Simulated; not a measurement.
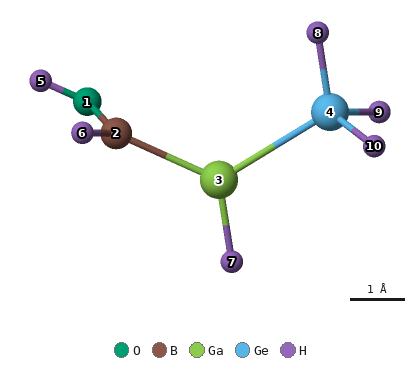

**Figure 1.** The structure as given in the input (ball-and-stick view, seen on its broad side; atoms are numbered from 1 in the order of the input). Sticks mark near contacts. Bond lengths as drawn: B–Ga 2.10 Å, B–H 1.21 Å, B–O 1.35 Å, Ga–Ge 2.46 Å, Ga–H 1.58 Å, Ge–H 1.54 Å and H–O 0.96 Å.

GaGeBH6O: single-point calculation

System: GaGeBH6O.
Method: RKS PBE1PBE/x2c-TZVPPall.

The geometry comes from this level: PBE0-D4/def2-TZVP.

### Input
```yaml
crystal:
  periodic: [false, false, false]
  atoms:
    - {symbol: O, position_ang: [-1.408323, 2.301640, -0.154979]}
    - {symbol: B, position_ang: [-0.187239, 1.818398, -0.482934]}
    - {symbol: Ga, position_ang: [0.630747, 0.257342, 0.657600]}
    - {symbol: Ge, position_ang: [0.238945, -2.113397, 0.145088]}
    - {symbol: H, position_ang: [-1.719055, 3.001248, -0.737916]}
    - {symbol: H, position_ang: [0.381892, 2.285306, -1.441687]}
    - {symbol: H, position_ang: [1.593754, 0.495110, 1.886337]}
    - {symbol: H, position_ang: [-0.659537, -2.352927, -1.085445]}
    - {symbol: H, position_ang: [-0.435061, -2.832270, 1.333436]}
    - {symbol: H, position_ang: [1.563866, -2.860439, -0.119501]}
basis:
  gaussian: {orbitals: x2c-TZVPPall, fitting: {mean_field: def2-universal-jkfit}}
hamiltonian: {xc: {name: PBE1PBE}}
accuracy: high
output: {forces: true}
```

Command:
```bash
dft run in.yaml --threads 4 --pin off --events-out ev --progress --plain --max-ram 10444MiB
```

### Log
```
Error: YAML parse error: error: line 16 column 19: hamiltonian.xc: no functional is named "PBE1PBE"; the names, which are not case-sensitive, are SVWN5, SPW92, PBE, PBE0, PBEsol, revPBE, revPBE0, RPBE, rPW86-PBE, HSE06, wPBEh, LC-wPBE, HISS, HF, BLYP, B3LYP, B3LYP5, BHLYP, CAM-B3LYP, r2SCAN, r2SCANh, r2SCAN0, r2SCAN50, B97, wB97, wB97X, wB97X-V, B97M-V, wB97M-V, B2PLYP, B2GP-PLYP, PBE0-DH, PBE-QIDH
  --> <input>:16:19
   |
14 | basis:
15 |   gaussian: {orbitals: x2c-TZVPPall, fitting: {mean_field: def2-universal-jkfit}}
16 | hamiltonian: {xc: {name: PBE1PBE}}
   |                   ^ hamiltonian.xc: no functional is named "PBE1PBE"; the names, which are not case-sensitive, are SVWN5, SPW92, PBE, PBE0, PBEsol, revPBE, revPBE0, RPBE, rPW86-PBE, HSE06, wPBEh, LC-wPBE, HISS, HF, BLYP, B3LYP, B3LYP5, BHLYP, CAM-B3LYP, r2SCAN, r2SCANh, r2SCAN0, r2SCAN50, B97, wB97, wB97X, wB97X-V, B97M-V, wB97M-V, B2PLYP, B2GP-PLYP, PBE0-DH, PBE-QIDH
17 | accuracy: high
18 | output: {forces: true}
   |
```

### Outcome

| quantity | value |
| --- | --- |
| outcome | refused by the program |
| hardware | 4 threads of AMD EPYC, 23 GiB of memory available, shared host |

### What went wrong

The input was spoiled on purpose: method. The program refused the input: “YAML parse error: error: line 16 column 19: hamiltonian.xc: no functional is named "PBE1PBE" …”

The run behind this (10 atoms in its input) lasted 0.05 s of wall time on 4 threads of AMD EPYC 9B45. The machine was shared, and the program was a development build.
